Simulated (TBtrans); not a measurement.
# Transmission: K chain with one Li atom in line

The transmission of a K chain with one Li atom in line, at zero bias (PBE in SIESTA and TBtrans, SZP basis). The grey steps count the channels that the perfect lead has open at each energy, the most that could pass. The atoms stand where they were built, without relaxation. Both spins are treated alike.

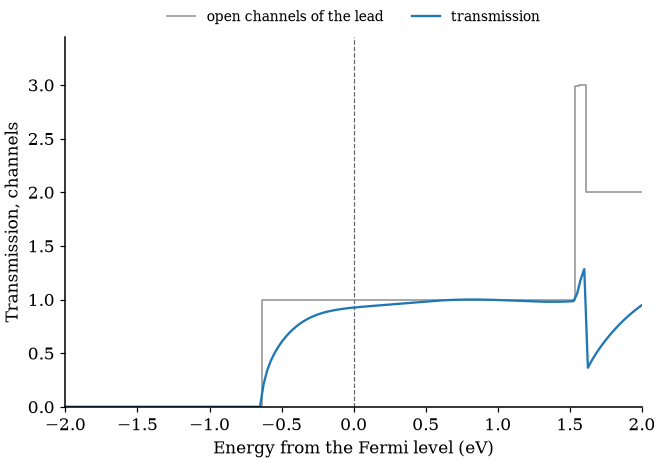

At the Fermi level the lead offers one channel for each spin, of which 0.925 gets through. That makes a conductance of 0.925 G₀ (G₀ = 2e²/h). From 0.2 to 1.5 eV over 95 % of what the lead offers passes. The leads are straight, evenly spaced chains, which a free chain of such atoms needn't be.

Unless a measurement is named, the values are calculated.

Cost of the run (TBtrans, transmission, PBE, K8Li, 9 atoms, k-mesh 1×1×2, basis SZP, transverse mesh 1×1): 0.64 s of wall time on 4 MPI ranks of Arm Neoverse V2, shared host. The earlier runs whose files it reads are not counted.
